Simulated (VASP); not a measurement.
**Geometry relaxation of CoS (part 1 of 4)**

- system: CoS (P-6m2, 2 atoms in the cell)
- method: Kohn-Sham DFT of a periodic cell, LDA, VASP PAW LDA potentials, recommended, spin-polarised (VASP 6.6.1)

The structure was built on a prototype by a generator; it need not be a known phase. It belongs to a series of runs on one base structure; here: pressure_gpa = 5.

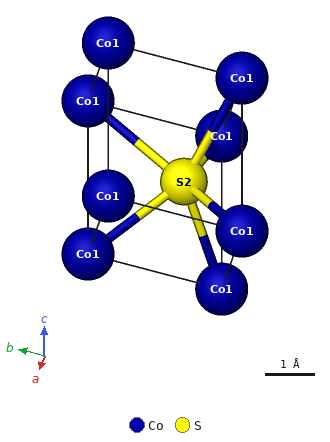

Figure 1. The input geometry (ball-and-stick view of the cell of the calculation, seen at an oblique angle; atoms are numbered from 1 in the order of the input).

**Results in brief**

- outcome: converged
- space group (tolerance 0.01 Å): P-6m2 (187)
- electrons treated: 15
- free energy: −13.1844 eV
- Fermi energy: 11.227 eV
- gap on the k-point mesh: none (metallic)
- net moment of the cell: 0.28 μB
- pressure: 4.99 GPa
- final volume: 23.07 Å³
- largest force (length of the vector) at the end: under 0.001 eV/Å
- final cell: a = 3.067 Å, b = 3.067 Å, c = 2.831 Å, α = 90.00°, β = 90.00°, γ = 120.00°
- hardware: 1 thread of AMD EPYC (Zen 5), 450 GiB of memory available, shared host
- wall time: 3.8 min
- peak memory: 0.15 GiB

**Notes**

The volume changed by more than 5 % on the plane waves of the start, so the result carries a basis error; a second relaxation from the end is advised.

**INCAR**
```
SYSTEM = CoS
ALGO = Fast
EDIFF = 1E-7
EDIFFG = -0.005
ENCUT = 600
IBRION = 2
ISIF = 3
ISMEAR = -1
ISPIN = 2
LASPH = .TRUE.
LCHARG = .FALSE.
LMAXMIX = 4
LORBIT = 11
LREAL = .FALSE.
LWAVE = .FALSE.
MAGMOM = 2 0
NELM = 120
NSW = 60
PREC = Accurate
PSTRESS = 50
SIGMA = 0.05
```

**KPOINTS**
```
k-points
0
G
  7 7 6
  0 0 0
```

**POSCAR**
```
CoS
1.0
    3.4555228400      0.0000000000      0.0000000000
   -1.7277614200      2.9925705600      0.0000000000
    0.0000000000      0.0000000000      3.3724190900
Co S
1 1
Direct
    0.0000000000      0.0000000000      0.0000000000
    0.6666666667      0.3333333333      0.5000000000
```

Launch command:
```bash
cat potpaw_LDA.64/Co/POTCAR potpaw_LDA.64/S/POTCAR > POTCAR
mpirun -np 1 vasp_std > vasp.out
```

**OSZICAR**
```
N       E                     dE             d eps       ncg     rms          rms(c)
DAV:   1     0.797219186542E+02    0.79722E+02   -0.69863E+03  1536   0.135E+03
DAV:   2    -0.621100273556E+01   -0.85933E+02   -0.79319E+02  1592   0.252E+02
DAV:   3    -0.131358580199E+02   -0.69249E+01   -0.64438E+01  1876   0.773E+01
DAV:   4    -0.133217005249E+02   -0.18584E+00   -0.18416E+00  1836   0.131E+01
DAV:   5    -0.133277083058E+02   -0.60078E-02   -0.60071E-02  2064   0.251E+00    0.135E+01
RMM:   6    -0.166913115733E+02   -0.33636E+01   -0.22267E+01  1551   0.651E+01    0.311E+01
RMM:   7    -0.118074325458E+02    0.48839E+01   -0.79173E+00  1536   0.393E+01    0.442E+00
RMM:   8    -0.117798350762E+02    0.27597E-01   -0.66975E-02  1579   0.299E+00    0.220E+00
RMM:   9    -0.117685959516E+02    0.11239E-01   -0.23613E-02  1551   0.182E+00    0.795E-01
RMM:  10    -0.117646052538E+02    0.39907E-02   -0.12319E-02  1541   0.105E+00    0.472E-01
RMM:  11    -0.117669749090E+02   -0.23697E-02   -0.26471E-03  1644   0.540E-01    0.410E-01
RMM:  12    -0.117658522334E+02    0.11227E-02   -0.70117E-04  1627   0.261E-01    0.222E-01
RMM:  13    -0.117656543605E+02    0.19787E-03   -0.28245E-04  1566   0.174E-01    0.850E-02
RMM:  14    -0.117656477884E+02    0.65721E-05   -0.25564E-04  1554   0.112E-01    0.731E-02
RMM:  15    -0.117656374182E+02    0.10370E-04   -0.53915E-05  1555   0.989E-02    0.241E-02
RMM:  16    -0.117656382931E+02   -0.87492E-06   -0.28010E-05  1791   0.401E-02    0.950E-03
RMM:  17    -0.117656384007E+02   -0.10760E-06   -0.34701E-06  1673   0.178E-02    0.442E-03
RMM:  18    -0.117656384896E+02   -0.88889E-07   -0.94822E-07  1495   0.790E-03
   1 F= -.10677312E+02 E0= -.10654426E+02  d E =-.106773E+02  mag=     2.0140
       N       E                     dE             d eps       ncg     rms          rms(c)
DAV:   1    -0.483991218854E+02   -0.36633E+02   -0.45746E+02  1808   0.349E+02    0.674E+01
RMM:   2    -0.393671334171E+02    0.90320E+01   -0.28357E+02  1722   0.348E+02    0.899E+01
RMM:   3    -0.114638050975E+02    0.27903E+02   -0.12652E+02  1587   0.149E+02    0.211E+01
RMM:   4    -0.119497398361E+02   -0.48593E+00   -0.18012E+01  1570   0.538E+01    0.180E+01
RMM:   5    -0.118564847472E+02    0.93255E-01   -0.65338E+00  1627   0.241E+01    0.147E+01
RMM:   6    -0.120974244602E+02   -0.24094E+00   -0.21049E+00  1689   0.127E+01    0.872E+00
RMM:   7    -0.121677013072E+02   -0.70277E-01   -0.71529E-01  1746   0.506E+00    0.243E+00
RMM:   8    -0.122056122637E+02   -0.37911E-01   -0.17200E-01  1728   0.253E+00    0.136E+00
RMM:   9    -0.122352566438E+02   -0.29644E-01   -0.10798E-01  1793   0.119E+00    0.104E+00
RMM:  10    -0.122429784131E+02   -0.77218E-02   -0.83797E-02  1744   0.632E-01    0.722E-01
RMM:  11    -0.122430365677E+02   -0.58155E-04   -0.25499E-03  1692   0.393E-01    0.221E-01
RMM:  12    -0.122429578806E+02    0.78687E-04    0.18628E-04  1795   0.183E-01    0.102E-01
RMM:  13    -0.122428981109E+02    0.59770E-04    0.46670E-04  1851   0.991E-02    0.652E-02
RMM:  14    -0.122428661715E+02    0.31939E-04    0.24641E-04  1844   0.557E-02    0.218E-02
RMM:  15    -0.122428305388E+02    0.35633E-04    0.31099E-04  1778   0.399E-02    0.574E-03
RMM:  16    -0.122428090433E+02    0.21495E-04    0.18353E-04  1469   0.267E-02    0.553E-03
RMM:  17    -0.122427858589E+02    0.23184E-04    0.20611E-04  1168   0.221E-02    0.302E-03
RMM:  18    -0.122427689576E+02    0.16901E-04    0.14713E-04  1160   0.198E-02    0.312E-03
RMM:  19    -0.122427521181E+02    0.16839E-04    0.15002E-04  1146   0.166E-02    0.138E-03
RMM:  20    -0.122427384441E+02    0.13674E-04    0.12061E-04  1133   0.139E-02    0.111E-03
RMM:  21    -0.122427255689E+02    0.12875E-04    0.11488E-04  1120   0.123E-02    0.122E-03
RMM:  22    -0.122427144483E+02    0.11121E-04    0.98765E-05  1106   0.108E-02    0.112E-03
RMM:  23    -0.122427042609E+02    0.10187E-04    0.90966E-05   963   0.947E-03    0.844E-04
RMM:  24    -0.122426951966E+02    0.90643E-05    0.80821E-05   792   0.845E-03    0.124E-03
RMM:  25    -0.122426870319E+02    0.81647E-05    0.72979E-05   779   0.776E-03    0.157E-03
RMM:  26    -0.122426796473E+02    0.73845E-05    0.66036E-05   635   0.700E-03    0.212E-03
RMM:  27    -0.122426730605E+02    0.65868E-05    0.58933E-05   608   0.646E-03    0.264E-03
RMM:  28    -0.122426670750E+02    0.59854E-05    0.53622E-05   599   0.595E-03    0.313E-03
RMM:  29    -0.122426617246E+02    0.53504E-05    0.47969E-05   578   0.554E-03    0.362E-03
RMM:  30    -0.122426568515E+02    0.48732E-05    0.43741E-05   545   0.508E-03    0.403E-03
RMM:  31    -0.122426525385E+02    0.43130E-05    0.38692E-05   532   0.474E-03    0.445E-03
RMM:  32    -0.122426485854E+02    0.39531E-05    0.35549E-05   513   0.441E-03    0.481E-03
RMM:  33    -0.122426451011E+02    0.34843E-05    0.31283E-05   494   0.413E-03    0.515E-03
RMM:  34    -0.122426418851E+02    0.32160E-05    0.28979E-05   477   0.386E-03    0.545E-03
RMM:  35    -0.122426390643E+02    0.28207E-05    0.25373E-05   469   0.363E-03    0.575E-03
RMM:  36    -0.122426364723E+02    0.25920E-05    0.23368E-05   466   0.340E-03    0.601E-03
RMM:  37    -0.122426341901E+02    0.22822E-05    0.20563E-05   452   0.322E-03    0.626E-03
RMM:  38    -0.122426320971E+02    0.20930E-05    0.18895E-05   430   0.302E-03    0.650E-03
RMM:  39    -0.122426302520E+02    0.18451E-05    0.16637E-05   410   0.286E-03    0.671E-03
RMM:  40    -0.122426285603E+02    0.16916E-05    0.15274E-05   399   0.270E-03    0.690E-03
RMM:  41    -0.122426270696E+02    0.14907E-05    0.13457E-05   396   0.257E-03    0.709E-03
RMM:  42    -0.122426257039E+02    0.13658E-05    0.12340E-05   380   0.244E-03    0.727E-03
RMM:  43    -0.122426245041E+02    0.11998E-05    0.10858E-05   366   0.232E-03    0.743E-03
RMM:  44    -0.122426234037E+02    0.11004E-05    0.99519E-06   356   0.221E-03    0.758E-03
RMM:  45    -0.122426224338E+02    0.96993E-06    0.87661E-06   355   0.211E-03    0.772E-03
RMM:  46    -0.122426215476E+02    0.88618E-06    0.80278E-06   352   0.202E-03    0.785E-03
RMM:  47    -0.122426207699E+02    0.77769E-06    0.70569E-06   363   0.193E-03    0.796E-03
RMM:  48    -0.122426200622E+02    0.70771E-06    0.64606E-06   365   0.185E-03    0.809E-03
RMM:  49    -0.122426194332E+02    0.62896E-06    0.56757E-06   340   0.177E-03    0.818E-03
RMM:  50    -0.122426188611E+02    0.57213E-06    0.51935E-06   341   0.169E-03    0.826E-03
RMM:  51    -0.122426183530E+02    0.50813E-06    0.45664E-06   358   0.164E-03    0.829E-03
RMM:  52    -0.122426178827E+02    0.47022E-06    0.41712E-06   443   0.163E-03    0.831E-03
RMM:  53    -0.122426174776E+02    0.40515E-06    0.36538E-06   369   0.151E-03    0.835E-03
RMM:  54    -0.122426171105E+02    0.36714E-06    0.33243E-06   313   0.143E-03    0.843E-03
RMM:  55    -0.122426167890E+02    0.32142E-06    0.29232E-06   328   0.139E-03    0.849E-03
RMM:  56    -0.122426164951E+02    0.29398E-06    0.26593E-06   304   0.133E-03    0.857E-03
RMM:  57    -0.122426162392E+02    0.25587E-06    0.23032E-06   344   0.131E-03    0.857E-03
RMM:  58    -0.122426160015E+02    0.23773E-06    0.21472E-06   306   0.124E-03    0.863E-03
RMM:  59    -0.122426158022E+02    0.19924E-06    0.18341E-06   295   0.119E-03    0.867E-03
RMM:  60    -0.122426156165E+02    0.18569E-06    0.16645E-06   292   0.115E-03    0.872E-03
RMM:  61    -0.122426154577E+02    0.15880E-06    0.14573E-06   296   0.112E-03    0.877E-03
RMM:  62    -0.122426153120E+02    0.14571E-06    0.13055E-06   335   0.109E-03    0.877E-03
RMM:  63    -0.122426151855E+02    0.12651E-06    0.11278E-06   287   0.104E-03    0.881E-03
RMM:  64    -0.122426150749E+02    0.11063E-06    0.10071E-06   280   0.101E-03    0.885E-03
RMM:  65    -0.122426149776E+02    0.97267E-07    0.88110E-07   282   0.990E-04
   2 F= -.11591339E+02 E0= -.11584317E+02  d E =-.914027E+00  mag=     0.5166
       N       E                     dE             d eps       ncg     rms          rms(c)
DAV:   1    -0.168388281259E+02   -0.45962E+01   -0.57811E+01  1772   0.147E+02    0.174E+01
RMM:   2    -0.197146556670E+02   -0.28758E+01   -0.23448E+01  1544   0.596E+01    0.193E+01
RMM:   3    -0.133836330552E+02    0.63310E+01   -0.79743E+00  1538   0.465E+01    0.680E+00
RMM:   4    -0.132066686483E+02    0.17696E+00   -0.91032E-01  1543   0.825E+00    0.343E+00
RMM:   5    -0.131830747775E+02    0.23594E-01   -0.16106E-01  1643   0.407E+00    0.207E+00
RMM:   6    -0.131691882562E+02    0.13887E-01   -0.39505E-02  1669   0.216E+00    0.109E+00
RMM:   7    -0.131665760238E+02    0.26122E-02   -0.11681E-02  1622   0.854E-01    0.343E-01
RMM:   8    -0.131665938059E+02   -0.17782E-04   -0.24402E-03  1699   0.402E-01    0.155E-01
RMM:   9    -0.131666472358E+02   -0.53430E-04   -0.58892E-04  1697   0.233E-01    0.851E-02
RMM:  10    -0.131666695662E+02   -0.22330E-04   -0.13791E-04  1780   0.987E-02    0.431E-02
RMM:  11    -0.131666733526E+02   -0.37863E-05   -0.40326E-05  1729   0.621E-02    0.159E-02
RMM:  12    -0.131666743217E+02   -0.96913E-06   -0.94081E-06  1673   0.253E-02    0.105E-02
RMM:  13    -0.131666740037E+02    0.31802E-06   -0.22461E-06  1685   0.150E-02    0.648E-03
RMM:  14    -0.131666739594E+02    0.44312E-07   -0.76756E-07  1439   0.746E-03
   3 F= -.12396421E+02 E0= -.12387524E+02  d E =-.171911E+01  mag=     0.4266
       N       E                     dE             d eps       ncg     rms          rms(c)
DAV:   1    -0.134670431377E+02   -0.30037E+00   -0.40314E+00  1692   0.370E+01    0.464E+00
RMM:   2    -0.135582193187E+02   -0.91176E-01   -0.20374E+00  1536   0.212E+01    0.489E+00
RMM:   3    -0.132109861320E+02    0.34723E+00   -0.66770E-01  1536   0.124E+01    0.135E+00
RMM:   4    -0.131915812014E+02    0.19405E-01   -0.66640E-02  1541   0.289E+00    0.278E-01
RMM:   5    -0.131929624643E+02   -0.13813E-02   -0.16991E-02  1606   0.159E+00    0.389E-01
RMM:   6    -0.131928203018E+02    0.14216E-03   -0.41485E-03  1731   0.562E-01    0.256E-01
RMM:   7    -0.131924981775E+02    0.32212E-03   -0.54284E-04  1557   0.241E-01    0.124E-01
RMM:   8    -0.131924146601E+02    0.83517E-04   -0.29345E-04  1567   0.185E-01    0.481E-02
RMM:   9    -0.131923939564E+02    0.20704E-04   -0.76215E-05  1668   0.101E-01    0.263E-02
RMM:  10    -0.131923958121E+02   -0.18558E-05   -0.34308E-05  1701   0.482E-02    0.178E-02
RMM:  11    -0.131923948058E+02    0.10064E-05   -0.58493E-06  1750   0.244E-02    0.106E-02
RMM:  12    -0.131923942674E+02    0.53841E-06   -0.21707E-06  1631   0.155E-02    0.325E-03
RMM:  13    -0.131923942356E+02    0.31766E-07   -0.82291E-07  1527   0.877E-03
   4 F= -.12456225E+02 E0= -.12447216E+02  d E =-.177891E+01  mag=     0.3365
       N       E                     dE             d eps       ncg     rms          rms(c)
DAV:   1    -0.132505543141E+02   -0.58160E-01   -0.98825E-01  1700   0.186E+01    0.228E+00
RMM:   2    -0.132686360687E+02   -0.18082E-01   -0.46547E-01  1536   0.100E+01    0.226E+00
RMM:   3    -0.131885378917E+02    0.80098E-01   -0.14965E-01  1536   0.596E+00    0.666E-01
RMM:   4    -0.131840013952E+02    0.45365E-02   -0.16762E-02  1540   0.144E+00    0.133E-01
RMM:   5    -0.131843119683E+02   -0.31057E-03   -0.39767E-03  1600   0.768E-01    0.185E-01
RMM:   6    -0.131843249275E+02   -0.12959E-04   -0.96486E-04  1676   0.263E-01    0.141E-01
RMM:   7    -0.131842609538E+02    0.63974E-04   -0.12186E-04  1545   0.147E-01    0.984E-02
RMM:   8    -0.131842021184E+02    0.58835E-04   -0.13110E-04  1548   0.120E-01    0.239E-02
RMM:   9    -0.131842008663E+02    0.12521E-05   -0.31819E-05  1638   0.724E-02    0.212E-02
RMM:  10    -0.131841996408E+02    0.12255E-05   -0.11803E-05  1611   0.288E-02    0.835E-03
RMM:  11    -0.131841994510E+02    0.18975E-06   -0.38924E-06  1618   0.259E-02    0.453E-03
RMM:  12    -0.131841997185E+02   -0.26748E-06   -0.13991E-06  1589   0.933E-03    0.299E-03
RMM:  13    -0.131841997077E+02    0.10853E-07   -0.29943E-07  1255   0.768E-03
   5 F= -.12464398E+02 E0= -.12455069E+02  d E =-.178709E+01  mag=     0.2792
       N       E                     dE             d eps       ncg     rms          rms(c)
DAV:   1    -0.131871728796E+02   -0.29732E-02   -0.15448E-01  1736   0.741E+00    0.899E-01
RMM:   2    -0.131898621440E+02   -0.26893E-02   -0.70647E-02  1536   0.387E+00    0.867E-01
RMM:   3    -0.131775242147E+02    0.12338E-01   -0.22497E-02  1536   0.233E+00    0.264E-01
RMM:   4    -0.131768381597E+02    0.68606E-03   -0.26285E-03  1539   0.563E-01    0.532E-02
RMM:   5    -0.131768853658E+02   -0.47206E-04   -0.59705E-04  1598   0.302E-01    0.735E-02
RMM:   6    -0.131768907939E+02   -0.54281E-05   -0.15132E-04  1648   0.103E-01    0.587E-02
RMM:   7    -0.131768827070E+02    0.80869E-05   -0.19741E-05  1546   0.622E-02    0.461E-02
RMM:   8    -0.131768709698E+02    0.11737E-04   -0.21854E-05  1561   0.499E-02    0.129E-02
RMM:   9    -0.131768722199E+02   -0.12501E-05   -0.68472E-06  1642   0.316E-02    0.122E-02
RMM:  10    -0.131768726980E+02   -0.47812E-06   -0.17937E-06  1537   0.147E-02    0.929E-03
RMM:  11    -0.131768729174E+02   -0.21935E-06   -0.80615E-07  1466   0.928E-03    0.612E-03
RMM:  12    -0.131768729514E+02   -0.33989E-07   -0.11611E-06  1449   0.119E-02    0.162E-03
RMM:  13    -0.131768729659E+02   -0.14552E-07   -0.20736E-07  1128   0.408E-03
   6 F= -.12463448E+02 E0= -.12453936E+02  d E =-.178614E+01  mag=     0.2467
       N       E                     dE             d eps       ncg     rms          rms(c)
DAV:   1    -0.132301177233E+02   -0.53245E-01   -0.59498E-01  1636   0.146E+01    0.175E+00
RMM:   2    -0.132443625273E+02   -0.14245E-01   -0.27953E-01  1536   0.752E+00    0.175E+00
RMM:   3    -0.131916273216E+02    0.52735E-01   -0.88598E-02  1536   0.468E+00    0.510E-01
RMM:   4    -0.131891864713E+02    0.24409E-02   -0.10449E-02  1536   0.106E+00    0.109E-01
RMM:   5    -0.131893585661E+02   -0.17209E-03   -0.21488E-03  1612   0.579E-01    0.148E-01
RMM:   6    -0.131893597697E+02   -0.12036E-05   -0.51332E-04  1627   0.187E-01    0.110E-01
RMM:   7    -0.131893249867E+02    0.34783E-04   -0.10302E-04  1543   0.144E-01    0.754E-02
RMM:   8    -0.131893008917E+02    0.24095E-04   -0.64993E-05  1599   0.999E-02    0.248E-02
RMM:   9    -0.131893053023E+02   -0.44105E-05   -0.21920E-05  1557   0.468E-02    0.167E-02
RMM:  10    -0.131893081123E+02   -0.28100E-05   -0.87585E-06  1685   0.295E-02    0.121E-02
RMM:  11    -0.131893087189E+02   -0.60662E-06   -0.19765E-06  1497   0.118E-02    0.905E-03
RMM:  12    -0.131893082655E+02    0.45339E-06   -0.10012E-06  1516   0.139E-02    0.380E-03
RMM:  13    -0.131893081951E+02    0.70381E-07   -0.55469E-07  1402   0.676E-03
   7 F= -.12463370E+02 E0= -.12454143E+02  d E =0.775366E-04  mag=     0.3029
       N       E                     dE             d eps       ncg     rms          rms(c)
DAV:   1    -0.131947541528E+02   -0.54459E-02   -0.15729E-01  1652   0.748E+00    0.907E-01
RMM:   2    -0.131978094026E+02   -0.30552E-02   -0.74856E-02  1536   0.397E+00    0.900E-01
RMM:   3    -0.131846165612E+02    0.13193E-01   -0.23834E-02  1536   0.240E+00    0.262E-01
RMM:   4    -0.131839213079E+02    0.69525E-03   -0.27041E-03  1536   0.563E-01    0.524E-02
```
